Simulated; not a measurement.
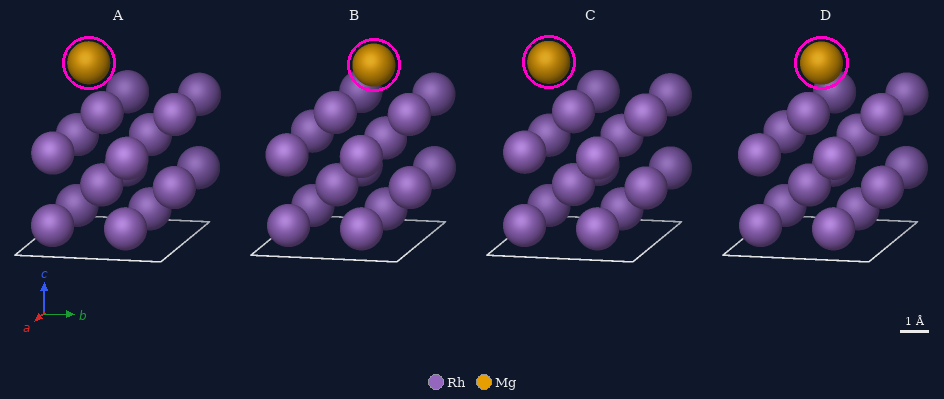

4 geometries from a converged minimum-energy path of Mg on Rh(110) (17 atoms in the cell), shuffled. A spheres-only model of the simulation cell, with the vacuum cut short (origin moved), seen slightly off an axis. The moving atom is ringed, with any periodic copies.

Method: DFT PBE-D3(BJ), scalar-relativistic, plane waves, PAW. Set-up: plane-wave cutoff 420 eV; k-point mesh 2 × 3 × 1; Fermi-Dirac smearing 0.05 eV; 4 atoms held fixed; 5 movable images; climbing image; force threshold 0.03 eV/Å; iteration limit 32; starting path by straight interpolation.

> One of them is the converged climbing image. Which?

D. In order along the path, whose images run from 0 to 6: C (image 0, 0.000 eV), A (image 1, +0.061 eV), D (image 3, +0.256 eV), B (image 5, +0.065 eV). The adsorbate starts on a hollow site and hops by a lattice vector of the surface; other mechanisms, such as exchange with a surface atom, weren't searched. The Mg atom travels furthest, 2.69 Å from end to end, on a straight line. At the highest image its nearest neighbour (Rh) is 2.51 Å away, against 2.66 Å at the start, and the surrounding atoms stand up to 0.13 Å off the mean of their end positions.

Limits of the set-up: the k-point mesh may be coarse for a cell with partly filled bands; the periodic images lie only 5.4 Å apart, so the values are limited by the cell's size.

The run took 9.9 min on 4 threads of AMD EPYC 7B13 (Zen 3), on a shared host, peak memory 4.6 GiB.
